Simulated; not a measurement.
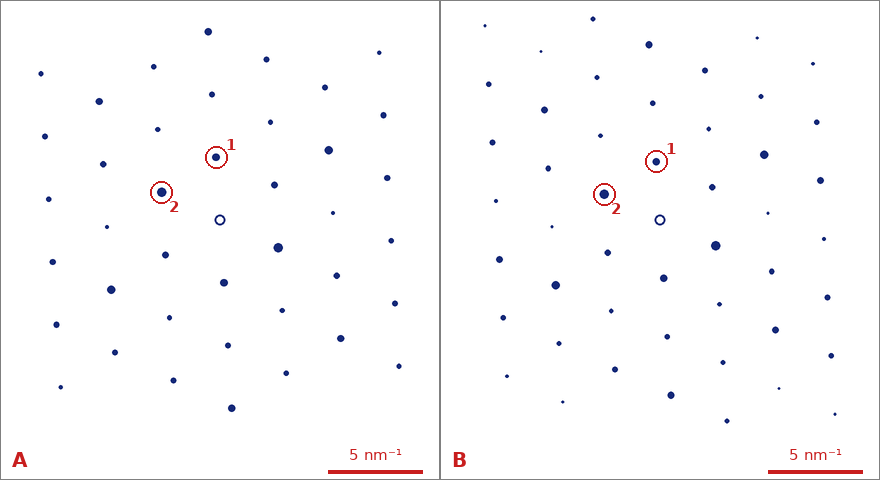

Kinematic electron diffraction patterns (300 kV, B = 0.5 Å², same scale) along [111] of the run's own cell, for the start and the end of one relaxation of Sn2P3 with DFT PBE, scalar-relativistic, plane waves, PAW. k mesh 12×12×4. The start is a generated model structure, and the relaxation ends in the nearest stationary point of its symmetry, not necessarily the ground state. Spot 1 is -1 1 0 and spot 2 is -1 0 1 in both.

Start structure:

```yaml
crystal:
  lattice:
    - [3.67398, 0.00000, 0.00000]
    - [-1.83699, 3.18176, 0.00000]
    - [0.00000, 0.00000, 9.77212]
  atoms:
    - { symbol: Sn, position: [0.33333, 0.66667, 0.17667] }
    - { symbol: Sn, position: [0.66667, 0.33333, 0.82333] }
    - { symbol: P, position: [0.00000, 0.00000, 0.00000] }
    - { symbol: P, position: [0.33333, 0.66667, 0.55700] }
    - { symbol: P, position: [0.66667, 0.33333, 0.44300] }
```

**Which pattern belongs to the start structure, and which to the relaxed one?**

B is the start: its cell gives d(1) = 3.182 Å, d(2) = 3.025 Å and an angle of 61.6°. A is the relaxed structure, with d(1) = 2.963 Å (-6.9 %), d(2) = 2.880 Å (-4.8 %) and 60.9°.

**Name reflections whose intensity changes strongly on relaxation.**

2 1 -3 goes from 1.7 to 8.6 % of the strongest spot; 2 0 -2 goes from 11 to 23 % of the strongest spot; 1 -3 2 goes from 5.6 to 11 % of the strongest spot.

**Summarise the relaxation behind the change.**

The volume changed by +8.6 % to 24.80 Å³ an atom; with the mean shift removed, the atoms moved by up to 0.22 Å relative to the cell; the space group stayed P-3m1 (No. 164); the free energy fell by 25 meV an atom. Relaxed cell: a = 3.422 Å, b = 3.422 Å, c = 12.231 Å, α = 90.00°, β = 90.00°, γ = 120.00°.

The PBE cell relaxation behind this (5 atoms in its input) took 5.5 min of wall time on one thread of Arm Neoverse V1, with a peak memory of 0.5 GiB. Command: `dft run input.yaml --threads 1 --pin off --max-ram 2560MiB --backend cpu --events-out ev --progress --plain --runs-dir out`. The host was shared with other jobs. The program was a development build.
